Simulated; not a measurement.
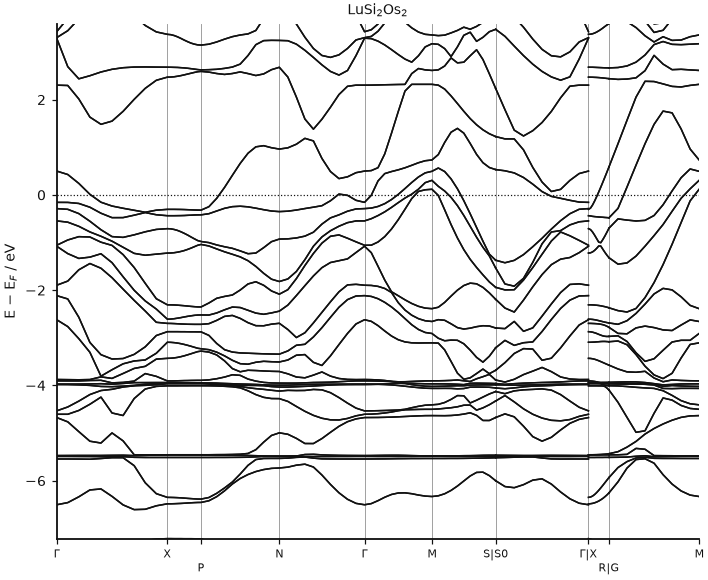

Band structure. Energies are counted from the Fermi level.

**What lattice type does the k path imply?**

A body-centred tetragonal lattice: the path Γ–X–P–N–Γ–M–S|S0–Γ|X–R|G–M runs through the special points of its Brillouin zone.

System: LuSi2Os2, space group I4/mmm, 5 atoms in the cell, ThCr2Si2 type.

```yaml
crystal:
  lattice:
    - [-2.06027, 2.06027, 4.78476]
    - [2.06027, -2.06027, 4.78476]
    - [2.06027, 2.06027, -4.78476]
  atoms:
    - { symbol: Lu, position: [0.00000, 0.00000, 0.00000] }
    - { symbol: Os, position: [0.75000, 0.25000, 0.50000] }
    - { symbol: Os, position: [0.25000, 0.75000, 0.50000] }
    - { symbol: Si, position: [0.37418, 0.37418, 0.00000] }
    - { symbol: Si, position: [0.62582, 0.62582, 0.00000] }
```

Computed with an electronic-structure code: DFT PBEsol, spin-orbit coupling, plane waves, PAW, 8×8×8 k mesh, 420 eV cutoff.

**Metal, semiconductor or insulator?**

A metal: 10 spinor bands cross the Fermi level along this path (the two partners of a degenerate pair count as two).

**Which levels at X lie nearest to the Fermi level?**

At X the nearest levels lie 0.30 eV below and 2.47 eV above the Fermi level.

Time and hardware: the PBEsol single point with spin-orbit coupling behind this (5 atoms in its input) took 33 s (wall time) on 8 threads of Intel Xeon 6975P-C (Granite Rapids), with a peak memory of 2 GiB. The host was shared, so the time is rough. The program was a development build.
